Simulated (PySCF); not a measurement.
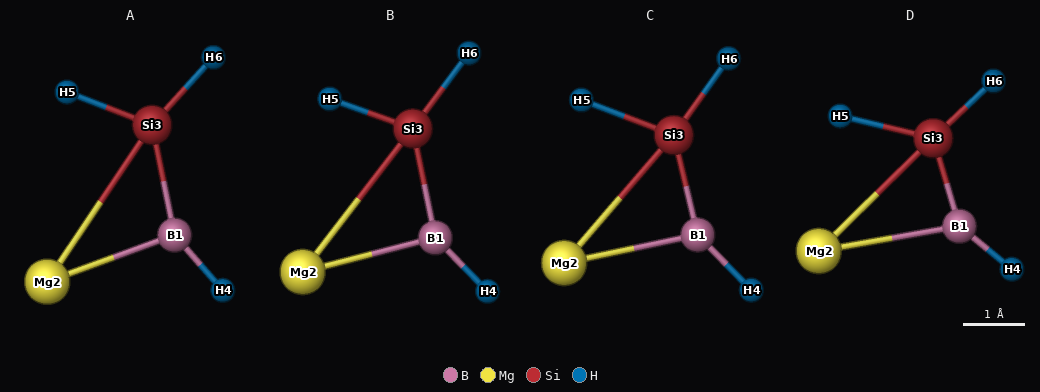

4 geometries from one relaxation of MgBSiH$_{3}$, in shuffled order. Style: ball-and-stick. Shown face on.

The calculation used PySCF 2.14.0, RKS PBE-D4/def2-SVP, density fitting. 

> Put them in the order of the run, from the start to the converged end.

D, C, B, A. They are steps 0, 2, 4, 12, at +66.0 kcal/mol, +12.9 kcal/mol, +1.83 kcal/mol relative to the last. The energy falls by 66.0 kcal/mol in 12 geometry steps. Mg2 moves most after the best rigid fit: 0.53 Å. By element the largest moves are Mg 0.53 Å, H 0.41 Å, Si 0.22 Å, B 0.17 Å. Among the contacts that change: Mg2–Si3 2.659 → 3.119 Å, B1–Si3 1.515 → 1.854 Å, Si3–H6 1.375 → 1.509 Å, B1–Mg2 2.362 → 2.243 Å. Among the angles between lasting bonds that change: Mg2–B1–H4 130.7° → 111.0°, Mg2–Si3–H5 57.9° → 77.2°, B1–Si3–Mg2 62.0° → 45.3°. Cost: 49 s on 2 threads of Arm Neoverse V1, on a shared host.
